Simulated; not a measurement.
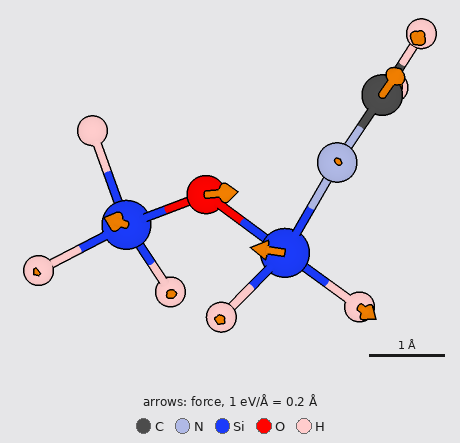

Starting geometry of CH$_{7}$NOSi$_{2}$ (coarse preliminary run) with the computed forces as orange arrows. A ball-and-stick model, seen from a free direction.

The start comes from a force field.

The calculation used RKS PBE-D4/def2-SVP.

Input file:
```yaml
crystal:
  periodic: [false, false, false]
  atoms:
    - {symbol: C, position_ang: [-1.938800, 1.509200, 0.288300]}
    - {symbol: N, position_ang: [-1.215200, 1.600200, -0.749700]}
    - {symbol: Si, position_ang: [-0.320700, 0.174800, -1.095200]}
    - {symbol: O, position_ang: [0.626500, -0.182200, 0.285400]}
    - {symbol: Si, position_ang: [1.764800, -1.231200, 0.717700]}
    - {symbol: H, position_ang: [-2.594700, 2.454800, 0.529000]}
    - {symbol: H, position_ang: [-2.079400, 0.685400, 0.952300]}
    - {symbol: H, position_ang: [-1.188000, -0.909100, -1.405000]}
    - {symbol: H, position_ang: [0.641100, 0.449300, -2.163800]}
    - {symbol: H, position_ang: [2.035600, -1.070800, 2.208800]}
    - {symbol: H, position_ang: [1.334000, -2.620400, 0.485100]}
    - {symbol: H, position_ang: [3.011900, -0.915200, -0.018900]}
basis:
  gaussian: {orbitals: def2-SVP}
hamiltonian: {xc: pbe, dispersion: d4}
relax: {f_tol: 0.03, max_steps: 200}
```

Command:
```bash
dft run in.yaml --threads 4 --pin off --events-out ev --progress --plain --max-ram 10444MiB
```

Question: What follows when this structure is relaxed?

Answer: It isn't relaxed: the largest force vector, on C1, is 4.04 eV/Å. The final displacements have little in common with the starting forces (cosine between the two patterns 0.02). Over 10 geometry steps the energy falls by 57.0 kJ/mol. The largest force component goes from 3.7 to 0.016 eV/Å. The atom that moves furthest after the best rigid fit is H7 (0.98 Å). By element the largest moves are H 0.98 Å, N 0.53 Å, O 0.39 Å, C 0.17 Å, Si 0.15 Å. Some distances before and after: Si3–H8 1.422 → 1.500 Å, O4–Si5 1.607 → 1.671 Å, C1–H6 1.176 → 1.116 Å, C1–H7 1.067 → 1.120 Å. Bond angles that change, for instance: C1–N2–Si3 113.7° → 126.7°, Si3–O4–Si5 138.2° → 148.0°, N2–C1–H7 129.8° → 124.5°. Among other motions, groups turn about N2–Si3 by about 55°, O4–Si5 by about 25°.

A run of the calculation behind this (12 atoms in its input) took 16 s of wall time on 4 threads of Arm Neoverse V1. The host was shared, and the program was a development build.
